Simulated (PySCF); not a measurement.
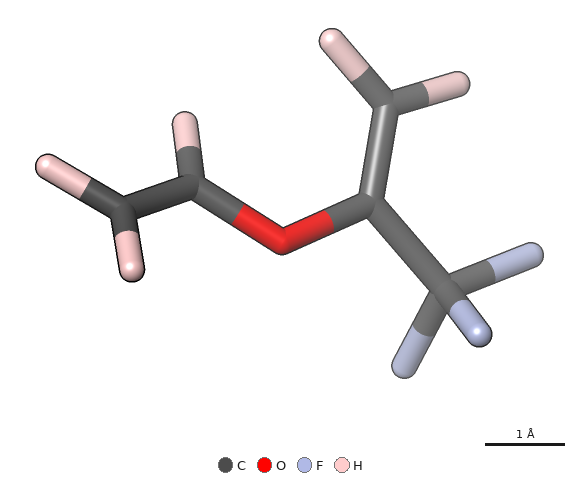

C$_{5}$H$_{5}$F$_{3}$O, before the relaxation. The picture is a stick view, seen from a free direction.

The start comes from GFN2-xTB. Its atoms were then displaced at random by about 0.01 Å.

Method: PBE0-D3(BJ)/def2-SVP geometry optimisation, gas phase (PySCF).

```xyz
14

C    -2.6209   -0.7292    0.6973
C    -1.6015   -0.0193    0.2709
O    -0.3719   -0.5878    0.2220
C     0.7825    0.1992    0.1520
C     0.8703    1.4874    0.3971
C     1.9318   -0.6504   -0.2604
F     1.7469   -1.2468   -1.4453
F     2.1974   -1.6292    0.6171
F     3.0620    0.0624   -0.3476
H    -3.6280   -0.2792    0.6849
H    -2.5414   -1.7133    1.0620
H    -1.6578    1.0000   -0.0939
H     0.0176    2.1062    0.7256
H     1.8059    1.9846    0.3067
```

Q: What does the optimiser find from here?

A: After 10 geometry steps the energy has fallen by 0.185 eV. H12 moves most after the best rigid fit: 0.34 Å. Largest moves by element: H 0.34 Å, F 0.14 Å, C 0.11 Å, O 0.07 Å. Near-neighbour distances that change, for instance: O3–C4 1.399 → 1.348 Å, C1–H11 1.053 → 1.092 Å, C5–H14 1.063 → 1.089 Å, C4–C6 1.488 → 1.510 Å. Among the angles between lasting bonds that change: C2–C1–H11 124.0° → 121.1°, F8–C6–F9 105.3° → 108.0°, H13–C5–H14 116.3° → 118.9°. Cost: 2.7 min on 1 thread of Intel(R) Xeon(R) Processor @ 2.70GHz (shared host).

The structure at the end:

```xyz
14

C    -2.6121   -0.6501    0.7589
C    -1.5694   -0.0694    0.1744
O    -0.3300   -0.6337    0.2015
C     0.7567    0.1628    0.1648
C     0.8244    1.4597    0.4698
C     1.9521   -0.6435   -0.2833
F     1.7634   -1.1214   -1.5134
F     2.1558   -1.6827    0.5250
F     3.0607    0.0938   -0.2941
H    -3.6035   -0.2092    0.6547
H    -2.4967   -1.5735    1.3297
H    -1.6352    0.8594   -0.4047
H    -0.0482    2.0096    0.8243
H     1.7749    1.9830    0.3808
```

The end point in the same view:

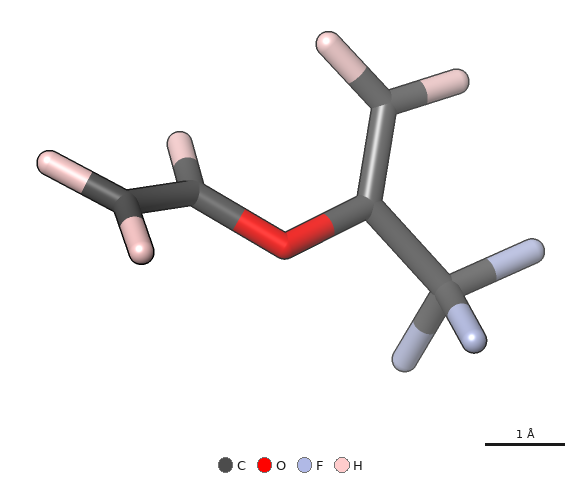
